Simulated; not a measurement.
Geometry relaxation, with input and output: C3H7B

System: C3H7B.
Method: RKS BHLYP-D4/def2-SVP.

It belongs to a series of runs on one base structure; here: end point A relaxed.

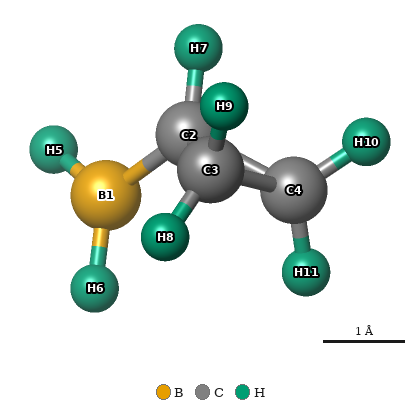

The starting structure (ball-and-stick view, seen at a tilt; atoms are numbered from 1 in the order of the input). Bond lengths as drawn: B–C 1.54 Å, B–H 1.17 Å, C–C 1.48 to 1.52 Å and C–H 1.08 to 1.09 Å.

## Input
```yaml
crystal:
  periodic: [false, false, false]
  atoms:
    - { symbol: B, position_ang: [-1.07527, 1.13995, -0.48736] }
    - { symbol: C, position_ang: [0.26907, 0.52573, -0.07047] }
    - { symbol: C, position_ang: [0.30778, -0.58389, 0.9742] }
    - { symbol: C, position_ang: [0.59023, -0.91926, -0.43628] }
    - { symbol: H, position_ang: [-1.14887, 2.27259, -0.77005] }
    - { symbol: H, position_ang: [-2.03415, 0.46982, -0.52286] }
    - { symbol: H, position_ang: [1.145, 1.16629, -0.04665] }
    - { symbol: H, position_ang: [-0.63092, -0.90163, 1.40125] }
    - { symbol: H, position_ang: [1.12419, -0.56301, 1.68073] }
    - { symbol: H, position_ang: [1.60608, -1.13726, -0.73004] }
    - { symbol: H, position_ang: [-0.15314, -1.46933, -0.99246] }
basis:
  gaussian: { orbitals: def2-SVP }
hamiltonian:
  xc: bhlyp
  dispersion: d4
relax:
  f_tol: 0.015
  max_steps: 40
```

Run on 1 thread of Arm Neoverse V1, 24 GiB of memory available, shared host.

Run as:
```bash
dft run input.yaml --threads 1 --pin off --max-ram 2048MiB --backend cpu --events-out ev --progress --plain --runs-dir out
```

## Log
```
Error: YAML parse error: error: line 18 column 7: hamiltonian.xc: unknown variant `bhlyp`, expected one of `lda`, `lda-pw`, `pw92`, `pbe`, `pbesol`, `rpbe`, `revpbe`, `blyp`, `pbe0`, `revpbe0`, `b3lyp`, `b3lyp5`, `hse06`, `wpbeh`, `hiss`, `lc_wpbe`, `cam_b3lyp`, `hf`, `r2scan`, `r2scanh`, `r2scan0`, `r2scan50`
  --> <input>:18:7
   |
16 |   gaussian: { orbitals: def2-SVP }
17 | hamiltonian:
18 |   xc: bhlyp
   |       ^ hamiltonian.xc: unknown variant `bhlyp`, expected one of `lda`, `lda-pw`, `pw92`, `pbe`, `pbesol`, `rpbe`, `revpbe`, `blyp`, `pbe0`, `revpbe0`, `b3lyp`, `b3lyp5`, `hse06`, `wpbeh`, `hiss`, `lc_wpbe`, `cam_b3lyp`, `hf`, `r2scan`, `r2scanh`, `r2scan0`, `r2scan50`
19 |   dispersion: d4
20 | relax:
   |
```

## What the run reported

| quantity | value |
| --- | --- |
| outcome | refused by the program |

The program refused the input: “YAML parse error: error: line 18 column 7: hamiltonian.xc: unknown variant `bhlyp`, expected one of `lda`, `lda-pw`, `pw92`, `pbe`, `pbesol`, `rpbe`, `revpbe`, `blyp`, `pbe0`, `revpbe0`, `b3lyp`, `b3lyp5`, `hse06`, `wpbeh`, `hiss`, `lc_wpbe`, `cam_b3lyp`, `hf`, `r2scan`, `r2scanh`, `r2scan0`, `r2scan50` --> …”

Time and hardware: the BHLYP-D4/def2-SVP relaxation behind this (11 atoms in its input) lasted 0.01 s of wall time on one thread of Arm Neoverse V1. The machine was shared, and the program was a development build.
